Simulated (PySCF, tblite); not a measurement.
**C4H9BGeS: geometry, infrared bands and NMR shifts**

Aim: predict the infrared bands and NMR shifts of C4H9BGeS (`C#CB[CH2][GeH2][S]C`).

The runs use tblite 0.8.0 and PySCF 2.14.0, with density-fitted response routines of our own; the level of theory stands in each step. All values are computed, except where a source is named. Atoms are numbered from 0 throughout.

### 1 The molecule as given

16 atoms, charge 0, multiplicity 1; geometry from: force field or distance geometry start.

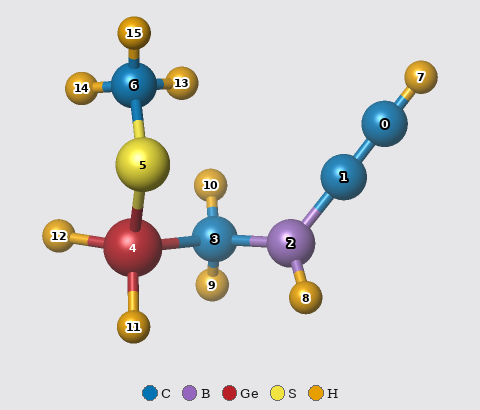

The starting geometry (carbon blue, boron purple, germanium red, sulfur yellow, hydrogen amber), atoms numbered.

### 2 Optimising the geometry with GFN2-xTB

Job settings and geometry (Å):

```
{"job": {"kind": "relax", "xc": "GFN2-xTB", "basis": "xTB"}, "charge": 0, "multiplicity": 1}
C     -1.790100     0.582100     2.643400
C     -1.768800     0.052400     1.556300
B     -1.706000    -0.637700     0.195400
C     -0.402500    -1.382800    -0.291900
Ge     0.349100    -0.485600    -1.825800
S      0.673400     1.675600    -1.399200
C      1.899500     1.363400    -0.090000
H     -1.822700     1.061400     3.595300
H     -2.630400    -0.537700    -0.541000
H     -0.661700    -2.435500    -0.552700
H      0.347400    -1.407400     0.530600
H     -0.639900    -0.617500    -3.019800
H      1.692100    -1.147700    -2.204100
H      1.422200     0.832500     0.760600
H      2.736700     0.762500    -0.479800
H      2.294100     2.330900     0.289100
```

On the command line:

```sh
$ OMP_NUM_THREADS=1 python probes_run.py task.json out
```

One launch serves the whole session: the jobs run in the order shown.

The program printed:

```text
step      E/eV     max force
  0    -530.11940    1.773
  1    -530.20658    0.777
  2    -530.21575    2.261
  3    -530.23994    0.641
  4    -530.24642    0.234
  5    -530.25146    0.140
  6    -530.25737    0.294
  7    -530.26063    0.228
  8    -530.26342    0.108
  9    -530.26528    0.135
 10    -530.26703    0.127
 11    -530.26862    0.107
 12    -530.27024    0.108
 13    -530.27200    0.144
 14    -530.27400    0.142
 15    -530.27604    0.130
 16    -530.27796    0.120
 17    -530.27988    0.123
 18    -530.28215    0.148
 19    -530.28470    0.151
 20    -530.28693    0.117
 21    -530.28862    0.094
 22    -530.29013    0.109
 23    -530.29171    0.117
 24    -530.29317    0.102
 25    -530.29410    0.059
 26    -530.29463    0.050
 27    -530.29513    0.059
 28    -530.29571    0.065
 29    -530.29626    0.055
 30    -530.29667    0.043
 31    -530.29699    0.048
 32    -530.29730    0.045
 33    -530.29759    0.047
 34    -530.29781    0.028
 35    -530.29797    0.033
 36    -530.29812    0.038
 37    -530.29833    0.047
 38    -530.29866    0.064
 39    -530.29912    0.066
 40    -530.29969    0.058
 41    -530.30028    0.064
 42    -530.30086    0.059
 43    -530.30149    0.072
 44    -530.30226    0.085
 45    -530.30310    0.074
 46    -530.30386    0.060
 47    -530.30450    0.060
 48    -530.30526    0.063
 49    -530.30633    0.081
 50    -530.30764    0.088
 51    -530.30882    0.079
 52    -530.30957    0.063
 53    -530.31004    0.082
 54    -530.31041    0.098
 55    -530.31103    0.065
 56    -530.31192    0.088
 57    -530.31245    0.065
 58    -530.31292    0.066
 59    -530.31340    0.055
 60    -530.31399    0.078
 61    -530.31462    0.076
 62    -530.31515    0.059
 63    -530.31553    0.051
 64    -530.31589    0.052
 65    -530.31634    0.078
 66    -530.31691    0.080
 67    -530.31747    0.053
 68    -530.31797    0.055
 69    -530.31854    0.068
 70    -530.31944    0.111
 71    -530.32071    0.123
 72    -530.32195    0.090
 73    -530.32251    0.072
 74    -530.32273    0.034
 75    -530.32289    0.047
 76    -530.32312    0.039
 77    -530.32331    0.025
 78    -530.32343    0.037
 79    -530.32355    0.031
 80    -530.32369    0.030
 81    -530.32381    0.022
 82    -530.32390    0.019
 83    -530.32396    0.023
 84    -530.32404    0.027
 85    -530.32415    0.023
 86    -530.32426    0.020
 87    -530.32436    0.020
 88    -530.32443    0.020
 89    -530.32449    0.020
 90    -530.32458    0.021
 91    -530.32474    0.033
 92    -530.32499    0.043
 93    -530.32530    0.040
 94    -530.32555    0.028
 95    -530.32568    0.030
 96    -530.32577    0.034
 97    -530.32592    0.034
 98    -530.32613    0.030
 99    -530.32633    0.028
100    -530.32646    0.025
101    -530.32654    0.024
102    -530.32662    0.023
103    -530.32670    0.026
104    -530.32679    0.025
105    -530.32685    0.015
106    -530.32688    0.014
107    -530.32691    0.013
108    -530.32693    0.013
109    -530.32695    0.009
```

The steps of the relaxation: (not every step is listed)

```csv
step,energy from step 0 (eV),largest force (eV/Å)
0,0.0000,1.7734
1,-0.0872,0.7770
2,-0.0963,2.2611
3,-0.1205,0.6413
4,-0.1270,0.2340
5,-0.1321,0.1397
6,-0.1380,0.2941
7,-0.1412,0.2275
8,-0.1440,0.1085
17,-0.1605,0.1232
26,-0.1752,0.0505
35,-0.1786,0.0335
44,-0.1829,0.0850
53,-0.1906,0.0817
62,-0.1957,0.0595
71,-0.2013,0.1230
80,-0.2043,0.0296
89,-0.2051,0.0197
98,-0.2067,0.0299
104,-0.2074,0.0247
105,-0.2074,0.0154
106,-0.2075,0.0144
107,-0.2075,0.0126
108,-0.2075,0.0129
109,-0.2075,0.0095
```

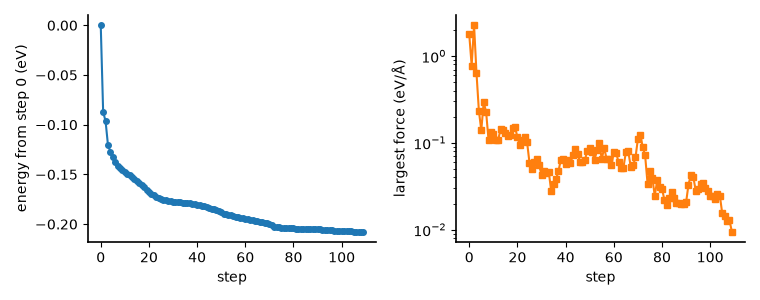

Energy and force, step by step.

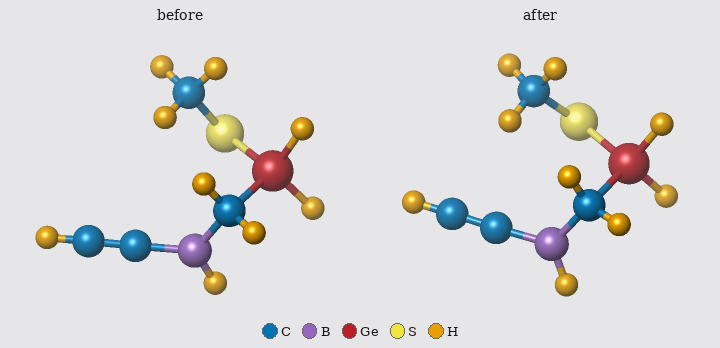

Before and after, at one scale.

Distances of close pairs at the start and the end, largest changes first:

```csv
bond,before (Å),after (Å),change (Å)
C3–Ge4,1.929,2.007,+0.078
Ge4–H11,1.556,1.510,-0.046
C6–H15,1.112,1.084,-0.027
C3–H9,1.115,1.090,-0.025
C6–H13,1.110,1.086,-0.024
C1–B2,1.527,1.504,-0.023
C3–H10,1.113,1.092,-0.021
B2–C3,1.579,1.559,-0.020
```

The final coordinates are the input of the step that follows.

### 3 Harmonic vibrations with GFN2-xTB

Job settings and geometry (Å):

```
{"job": {"kind": "ir", "xc": "GFN2-xTB", "basis": "xTB"}, "charge": 0, "multiplicity": 1}
C     -1.392025     0.864259     2.338101
C     -1.546843     0.111680     1.408313
B     -1.705837    -0.822856     0.240250
C     -0.447229    -1.526494    -0.351992
Ge     0.292150    -0.440954    -1.870109
S      0.759278     1.652615    -1.332867
C      1.715617     1.350964     0.194837
H     -1.268841     1.524685     3.147960
H     -2.765458    -0.977768    -0.236668
H     -0.661685    -2.500619    -0.790819
H      0.372811    -1.644088     0.359448
H     -0.629565    -0.379644    -3.064752
H      1.569627    -1.139543    -2.332412
H      1.056410     0.956432     0.962796
H      2.534748     0.666869    -0.007752
H      2.109243     2.313404     0.502179
```

The program printed:

```text
mode    cm-1     km/mol
  1      31.1      1.13
  2      54.9      0.86
  3      77.5      2.53
  4     102.9      3.16
  5     135.0      0.26
  6     156.4      0.63
  7     172.4      0.19
  8     193.1      3.40
  9     269.9      0.48
 10     379.7     37.28
 11     393.5     28.24
 12     427.9      8.11
 13     518.2     26.65
 14     593.2     14.16
 15     636.9    165.34
 16     659.0     20.82
 17     668.0    107.86
 18     712.6      0.87
 19     733.0    225.00
 20     745.0     65.97
 21     813.8    257.35
 22     880.4     55.23
 23     939.3      9.87
 24     946.0      0.13
 25     956.7      2.92
 26    1030.5     87.05
 27    1059.5     68.49
 28    1182.8    166.92
 29    1315.6      2.20
 30    1434.7      0.46
 31    1447.7      4.54
 32    1460.0      5.25
 33    1796.3    377.15
 34    1945.6    426.58
 35    2193.7     39.33
 36    2622.9    121.36
 37    2946.2     33.15
 38    2970.8     26.04
 39    3013.8      5.59
 40    3024.7      1.64
 41    3063.0      2.74
 42    3359.0      0.73
```

Which atoms move in the most intense modes:

```csv
cm⁻¹,km/mol,atoms
637,165.3,"H12 58 %, H11 13 %"
668,107.9,"H7 45 %, H8 13 %, C0 12 %, H12 11 %"
733,225.0,"H7 34 %, H8 22 %, B2 22 %"
814,257.4,"H11 49 %, H12 47 %"
1183,166.9,"B2 59 %, H8 16 %"
1796,377.1,H12 92 %
1946,426.6,H11 92 %
2623,121.4,H8 92 %
```

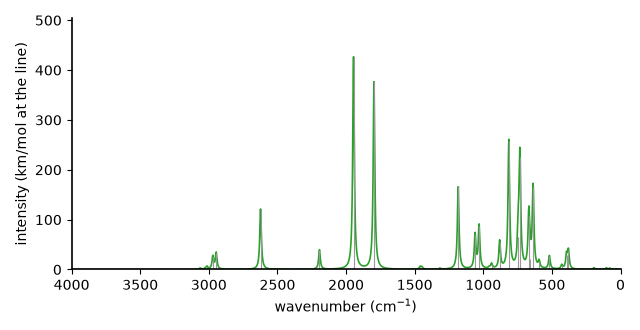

The infrared spectrum from these modes, unscaled. Lines are broadened to a width of 14 cm⁻¹ (Lorentzian).

### 4 Shielding tensors: PBE0/pcSseg-1

Settings changed since step 3:

```diff
@@ -1,2 +1,2 @@
-{"job": {"kind": "ir", "xc": "GFN2-xTB", "basis": "xTB"}, "charge": 0, "multiplicity": 1}
+{"job": {"kind": "nmr", "xc": "PBE0", "basis": "pcSseg-1"}, "charge": 0, "multiplicity": 1}
 C     -1.392025     0.864259     2.338101
```

With the program's defaults for keys left out, this is: GIAO PBE0/pcSseg-1 NMR shielding, non-relativistic, gas phase.

The program printed:

```text
coarse grid: 61880 points
cycle   1  E = -2656.8484714768  dE = -1.262e-01  |g| = 9.648e-01  |ddm| = 3.716e+00
cycle   2  E = -2656.7933101076  dE =  5.516e-02  |g| = 1.058e+00  |ddm| = 1.362e+00
cycle   3  E = -2656.9371461946  dE = -1.438e-01  |g| = 2.044e-01  |ddm| = 8.559e-01
cycle   4  E = -2656.9446312740  dE = -7.485e-03  |g| = 1.131e-01  |ddm| = 1.984e-01
cycle   5  E = -2656.9477150620  dE = -3.084e-03  |g| = 1.570e-02  |ddm| = 8.755e-02
cycle   6  E = -2656.9477841955  dE = -6.913e-05  |g| = 2.956e-03  |ddm| = 2.138e-02
cycle   7  E = -2656.9477864941  dE = -2.299e-06  |g| = 9.886e-04  |ddm| = 3.663e-03
final grid: 129176 points
cycle   8  E = -2656.9477558263  dE =  1.489e-08  |g| = 1.152e-03  |ddm| = 3.049e-03
cycle   9  E = -2656.9477554645  dE =  3.618e-07  |g| = 1.647e-03  |ddm| = 2.066e-03
cycle  10  E = -2656.9477561367  dE = -6.722e-07  |g| = 3.903e-04  |ddm| = 1.282e-03
cycle  11  E = -2656.9477561751  dE = -3.843e-08  |g| = 4.370e-05  |ddm| = 2.808e-04
cycle  12  E = -2656.9477561757  dE = -5.857e-10  |g| = 6.032e-06  |ddm| = 5.757e-05
converged SCF energy = -2656.9477561757

GIAO shielding tensors (ppm)
atom      isotropic    diamagn.    paramagn.     s11        s22        s33       span
  0 C       56.110     261.694    -205.583      5.627     26.003    136.701    131.074
  1 C       86.073     255.204    -169.131    -22.488    -14.605    295.312    317.800
  2 B       34.748     192.163    -157.414    -45.563     17.796    132.013    177.576
  3 C      159.117     256.378     -97.261    108.191    179.551    189.610     81.419
  4 Ge    1412.403    2756.049   -1343.646   1262.829   1408.256   1566.123    303.293
  5 S      683.516    1057.957    -374.441    598.121    653.347    799.079    200.958
  6 C      171.247     252.685     -81.438    162.475    163.842    187.425     24.950
  7 H       27.219      33.235      -6.015     24.429     25.558     31.670      7.241
  8 H       24.997      28.200      -3.204     21.201     25.493     28.296      7.094
  9 H       29.946      29.630       0.316     25.698     26.672     37.467     11.769
 10 H       29.439      33.606      -4.168     26.639     27.644     34.033      7.394
 11 H       26.844      28.953      -2.108     20.245     21.552     38.735     18.490
 12 H       26.517      28.935      -2.418     19.418     21.906     38.227     18.810
 13 H       28.661      33.760      -5.100     21.833     27.919     36.230     14.397
 14 H       29.759      31.415      -1.656     24.449     27.672     37.155     12.706
 15 H       29.679      30.050      -0.372     24.085     26.363     38.588     14.503
```

Wall time 69 s (1 thread of Arm Neoverse N1, shared host); peak memory 1 GiB.

The references, computed at this level on geometries of the same kind, shield at (ppm): 1H TMS 31.72, 13C TMS 186.9, 11B BF3·OEt2 100.1, 33S CS2 504, 73Ge GeMe4 1331. Their shielding less the atom's gives the shift. The references are single molecules in the gas phase. Atoms listed in one row are averaged.

```csv
atoms,environment,σ (ppm),δ (ppm)
C0,terminal alkyne carbon,56.1,130.8
C1,alkyne carbon,86.1,100.9
C3,sp3 CH2 bonded to B and Ge,159.1,27.8
C6,methyl carbon bonded to S,171.2,15.7
H8,hydrogen on a boron bonded to 2 C,25.00,6.72
"H11, H12","hydrogen on a germanium bonded to C, S",26.68,5.04
H7,hydrogen on a terminal alkyne carbon,27.22,4.50
"H13, H14, H15",hydrogen on a methyl carbon bonded to S,29.37,2.35
"H9, H10",hydrogen on an sp3 CH2 bonded to B and Ge,29.69,2.02
B2,"boron bonded to 2 C, H",34.7,65.3
Ge4,"germanium bonded to C, S, 2 H",1412,-81
S5,"sulfur bonded to C, Ge",684,-180
```

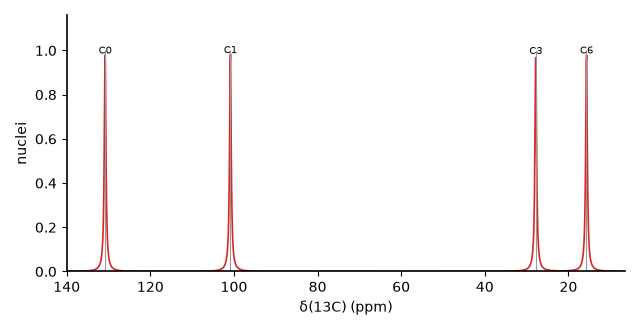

13C lines at the computed shifts, without couplings. Lines are broadened to a width of 0.46 ppm (Lorentzian).

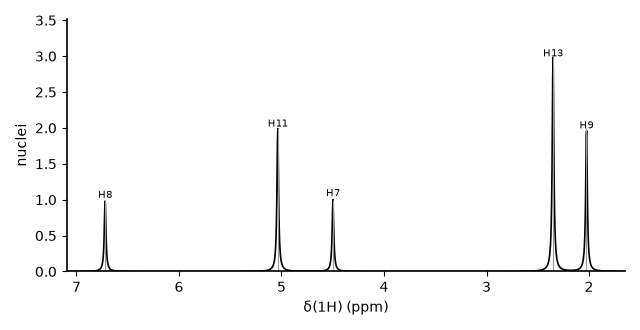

1H lines at the computed shifts, without couplings. Lines are broadened to a width of 0.02 ppm (Lorentzian).

Charges from the same density, by scheme (e):

```csv
atoms,Mulliken,IAO,Hirshfeld,ESP fit
C0,-0.24,-0.18,-0.06,-0.26
C1,-0.03,-0.12,-0.10,-0.23
B2,0.37,0.12,0.15,0.40
C3,-0.67,-0.62,-0.21,-0.44
Ge4,0.26,0.59,0.33,0.31
S5,-0.22,-0.16,-0.10,-0.24
C6,-0.40,-0.49,-0.12,-0.36
```

ESP fit charges:

C0 -0.26; C1 -0.23; B2 0.40; C3 -0.44; Ge4 0.31; S5 -0.24; C6 -0.36; H7 0.28; H8 -0.10; H9 0.13; H10 0.15; H11 -0.03; H12 -0.06; H13 0.13; H14 0.13; H15 0.19

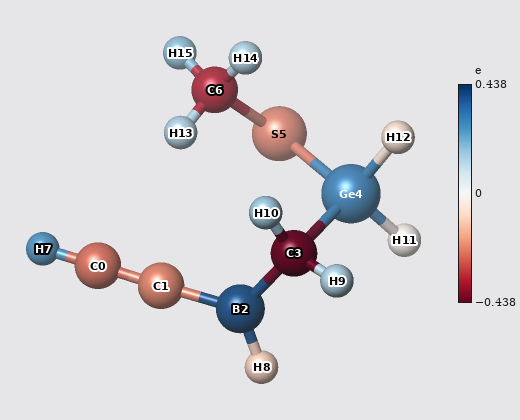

ESP fit charges, as colours on the atoms.

Mayer bond orders: C0–C1 2.46, C1–B2 1.07, B2–C3 1.00, C3–Ge4 0.91, Ge4–S5 1.05, S5–C6 0.99.

### 5 Results

| quantity | value |
| --- | --- |
| strongest single infrared mode (GFN2-xTB) | 1946 cm⁻¹, 427 km/mol |
| zero-point energy (GFN2-xTB) | 68.7 kcal/mol |
| 13C shifts against TMS (PBE0/pcSseg-1) | 130.8, 100.9, 27.8, 15.7 ppm |
| 1H shifts against TMS (PBE0/pcSseg-1, means over atoms taken as alike) | 6.72, 5.04, 4.50, 2.35, 2.02 ppm |
| 11B shifts against BF3·OEt2 (PBE0/pcSseg-1) | 65.3 ppm |
| 73Ge shifts against GeMe4 (PBE0/pcSseg-1) | -81 ppm |
| 33S shifts against CS2 (PBE0/pcSseg-1) | -180 ppm |

**Reading.** The optimisation took 109 steps and gained 0.208 eV; among the close pairs (by a distance rule), C3–Ge4 changed most, from 1.929 to 2.007 Å. No mode is imaginary among the 42: a minimum at this level. The strongest single mode, at 1946 cm⁻¹, moves mainly H11. Unscaled tight-binding wavenumbers are off by several per cent, some by more. Its intensities can rank the bands wrongly. Spin-orbit coupling is left out, which matters for shieldings and couplings at and beside the heavy atoms.
